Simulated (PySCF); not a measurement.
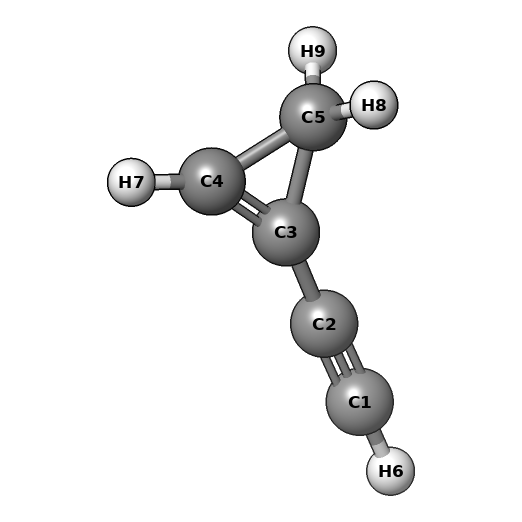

The atoms are numbered. Computed geometry: PBE0-D3(BJ)/def2-SVP optimisation. No frequency run is at hand to confirm it as a minimum.

Estimate the angles C2–C1–H6, C1–C2–C3, C2–C3–C4, C2–C3–C5, C4–C3–C5, C3–C4–C5, C3–C4–H7, C5–C4–H7, C3–C5–C4, C3–C5–H8, C4–C5–H8.

```
   angle  degrees
C2–C1–H6    179.5
C1–C2–C3    178.4
C2–C3–C4    151.9
C2–C3–C5    144.6
C4–C3–C5     63.4
C3–C4–C5     65.0
C3–C4–H7    148.7
C5–C4–H7    146.3
C3–C5–C4     51.6
C3–C5–H8    119.1
C4–C5–H8    120.0
```

Run time: the PBE0-D3(BJ)/def2-SVP geometry optimisation behind this (9 atoms in its input) needed 15 s of wall time on one thread of Arm Neoverse V1, with a peak memory of 0.36 GiB. The host was shared, so the time is rough.
